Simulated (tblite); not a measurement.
**Saddle-point search, with input and output: C3H11AsSi**

System: C3H11AsSi, SMILES CC[As](C)[SiH3].
Method: GFN2-xTB saddle search (eigenvector following) and harmonic vibrations, gas phase (tblite 0.8.0).

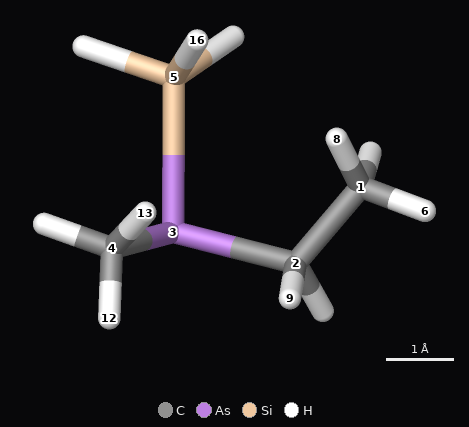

*The input geometry (stick view, seen at a tilt; atoms are numbered from 1 in the order of the input).*

Bond lengths as drawn: As–C 1.98 to 2.01 Å, As–Si 2.33 Å, C–C 1.52 Å, C–H 1.09 to 1.10 Å and H–Si 1.47 Å.

**Key numbers**

| quantity | value |
| --- | --- |
| outcome | converged |
| total energy | −438.5248 eV |
| point group | C1 |
| hardware | 1 CPU thread, shared host |
| wall time | 2.5 s |
| peak memory | 0.19 GiB |

**Input**
```
{"job": {"xc": "GFN2-xTB", "basis": "xTB", "kind": "saddle"}, "charge": 0, "multiplicity": 1}
C     -1.933386     0.384958    -0.217115
C     -1.201397    -0.948331    -0.167409
As     0.550720    -0.974597     0.811930
C      1.736521    -1.074778    -0.772737
Si     0.942371     1.293782     1.203444
H     -2.863618     0.291027    -0.778934
H     -2.171448     0.733162     0.786562
H     -1.325925     1.144972    -0.708130
H     -1.019714    -1.299105    -1.186436
H     -1.848156    -1.693628     0.310271
H      2.774337    -0.938475    -0.467941
H      1.653679    -2.050894    -1.252565
H      1.489678    -0.309816    -1.507911
H     -0.011759     1.878711     2.154794
H      2.284373     1.419279     1.792171
H      0.943725     2.143732     0.000006
```

The first line tells a small driver script what to run in tblite; the rest is the geometry in Å.

Command:
```bash
OMP_NUM_THREADS=1 python <driver script> task.json out
```

**What the program printed**
```
step      E/eV     max force
  0    -438.52289   0.0557
  1    -438.52469   0.0270
  2    -438.52475   0.0090
  3    -438.52476   0.0022
lowest wavenumbers (cm-1): -74.7 119.4 147.4 158.5 187.0 207.4
```

**Trajectory as extended XYZ (Å, eV, eV/Å), 4 frames, from step=0 to step=3**
```
16
Properties=species:S:1:pos:R:3:forces:R:3 step=0 energy=-438.52289
C    -1.9334    0.3850   -0.2171    0.0360   0.0110  -0.0410
C    -1.2014   -0.9483   -0.1674    0.0040  -0.0020   0.0130
As    0.5507   -0.9746    0.8119    0.0060  -0.0060  -0.0020
C     1.7365   -1.0748   -0.7727   -0.0020   0.0160  -0.0090
Si    0.9424    1.2938    1.2034   -0.0020  -0.0290  -0.0090
H    -2.8636    0.2910   -0.7789   -0.0190  -0.0120   0.0340
H    -2.1714    0.7332    0.7866   -0.0200   0.0130   0.0050
H    -1.3259    1.1450   -0.7081   -0.0090  -0.0160   0.0170
H    -1.0197   -1.2991   -1.1864    0.0400  -0.0260  -0.0120
H    -1.8482   -1.6936    0.3103   -0.0070   0.0330  -0.0180
H     2.7743   -0.9385   -0.4679   -0.0060  -0.0030   0.0010
H     1.6537   -2.0509   -1.2526   -0.0140  -0.0070   0.0300
H     1.4897   -0.3098   -1.5079   -0.0150   0.0130  -0.0150
H    -0.0118    1.8787    2.1548    0.0200  -0.0040  -0.0210
H     2.2844    1.4193    1.7922   -0.0190   0.0110  -0.0030
H     0.9437    2.1437    0.0000    0.0090   0.0080   0.0320
16
Properties=species:S:1:pos:R:3:forces:R:3 step=1 energy=-438.52469
C    -1.9406    0.3840   -0.2027    0.0030  -0.0040  -0.0010
C    -1.1906   -0.9405   -0.1817   -0.0090  -0.0040  -0.0070
As    0.5505   -0.9690    0.8148   -0.0020   0.0000  -0.0040
C     1.7306   -1.0852   -0.7716    0.0040  -0.0010  -0.0170
Si    0.9491    1.2977    1.1966    0.0030   0.0080   0.0020
H    -2.8782    0.2840   -0.7513    0.0030   0.0000   0.0020
H    -2.1757    0.7126    0.8093    0.0030  -0.0020  -0.0060
H    -1.3493    1.1611   -0.6855   -0.0050  -0.0070   0.0050
H    -0.9859   -1.2636   -1.2069   -0.0060   0.0050   0.0180
H    -1.8375   -1.7041    0.2654    0.0100   0.0130  -0.0080
H     2.7683   -0.9197   -0.4807   -0.0140  -0.0040  -0.0070
H     1.6607   -2.0792   -1.2174    0.0040   0.0220   0.0080
H     1.4585   -0.3478   -1.5277    0.0090  -0.0180   0.0180
H    -0.0240    1.8965    2.1184    0.0060  -0.0030  -0.0060
H     2.2735    1.4220    1.8239   -0.0100   0.0000  -0.0040
H     0.9906    2.1511   -0.0029    0.0010  -0.0050   0.0080
16
Properties=species:S:1:pos:R:3:forces:R:3 step=2 energy=-438.52475
C    -1.9404    0.3831   -0.2024   -0.0010   0.0000  -0.0010
C    -1.1906   -0.9410   -0.1802    0.0000   0.0010   0.0010
As    0.5517   -0.9689    0.8139    0.0010   0.0000   0.0010
C     1.7310   -1.0842   -0.7732   -0.0020   0.0000   0.0050
Si    0.9489    1.2979    1.1965    0.0010   0.0030   0.0010
H    -2.8788    0.2821   -0.7495    0.0010   0.0000   0.0000
H    -2.1739    0.7134    0.8092    0.0000   0.0000   0.0000
H    -1.3500    1.1592   -0.6871    0.0000   0.0000   0.0000
H    -0.9880   -1.2659   -1.2045    0.0010   0.0000  -0.0020
H    -1.8365   -1.7032    0.2691   -0.0010  -0.0020   0.0010
H     2.7693   -0.9279   -0.4818    0.0060   0.0020   0.0030
H     1.6548   -2.0743   -1.2242   -0.0010  -0.0070  -0.0020
H     1.4648   -0.3415   -1.5246   -0.0030   0.0060  -0.0060
H    -0.0284    1.8983    2.1125    0.0030  -0.0010  -0.0020
H     2.2697    1.4231    1.8301   -0.0040   0.0000  -0.0020
H     0.9964    2.1497   -0.0037    0.0000  -0.0020   0.0030
16
Properties=species:S:1:pos:R:3:forces:R:3 step=3 energy=-438.52476
C    -1.9410    0.3831   -0.2012    0.0000   0.0000   0.0000
C    -1.1905   -0.9406   -0.1807    0.0000   0.0000   0.0000
As    0.5516   -0.9688    0.8138    0.0000   0.0000   0.0000
C     1.7310   -1.0846   -0.7733    0.0000   0.0000   0.0000
Si    0.9493    1.2980    1.1959    0.0000   0.0010   0.0000
H    -2.8791    0.2825   -0.7486    0.0000   0.0000   0.0000
H    -2.1748    0.7119    0.8108    0.0000   0.0000   0.0000
H    -1.3508    1.1602   -0.6846    0.0000   0.0000   0.0000
H    -0.9874   -1.2639   -1.2056    0.0000   0.0000   0.0000
H    -1.8361   -1.7040    0.2672    0.0000   0.0000   0.0000
H     2.7691   -0.9252   -0.4823   -0.0010   0.0000   0.0000
H     1.6568   -2.0760   -1.2224    0.0000   0.0000   0.0000
H     1.4626   -0.3437   -1.5262    0.0000  -0.0010   0.0000
H    -0.0296    1.8997    2.1092    0.0010  -0.0010  -0.0010
H     2.2686    1.4226    1.8326   -0.0020   0.0000  -0.0010
H     1.0002    2.1488   -0.0046    0.0000  -0.0010   0.0010
```

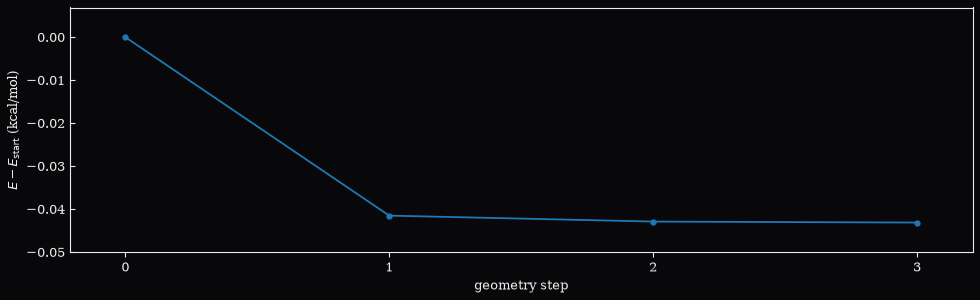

*Progress of the saddle-point search, step by step (steps are counted from 0).*

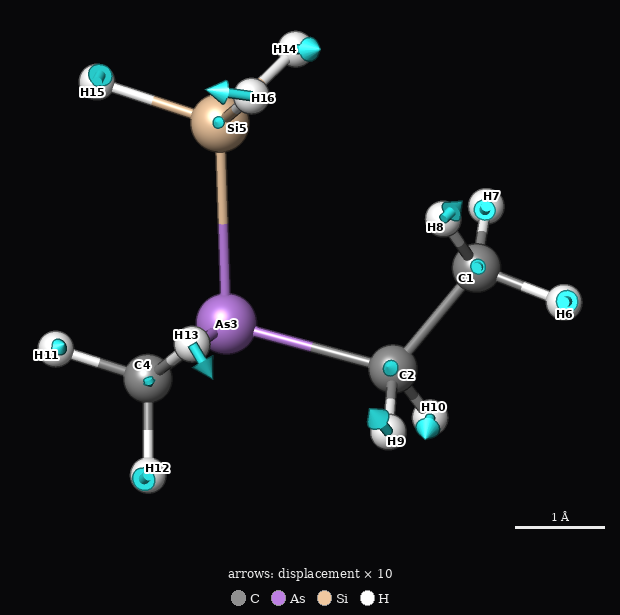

*The starting structure with the displacements as teal arrows, magnified 10 times (ball-and-stick view, seen at a tilt). The two geometries are laid on each other by the best rigid fit.*

Over 3 geometry steps the energy falls by 0.04 kcal/mol. The largest force component goes from 0.041 to 0.002 eV/Å. The atom that moves furthest after the best rigid fit is H16 (0.057 Å). Largest moves by element: H 0.057 Å, C 0.019 Å, Si 0.011 Å, As 0.006 Å. (Atoms are counted from 1 in the order of the input.)

Hardware used: one thread of Intel Xeon Platinum 8581C. The machine was shared with other jobs.
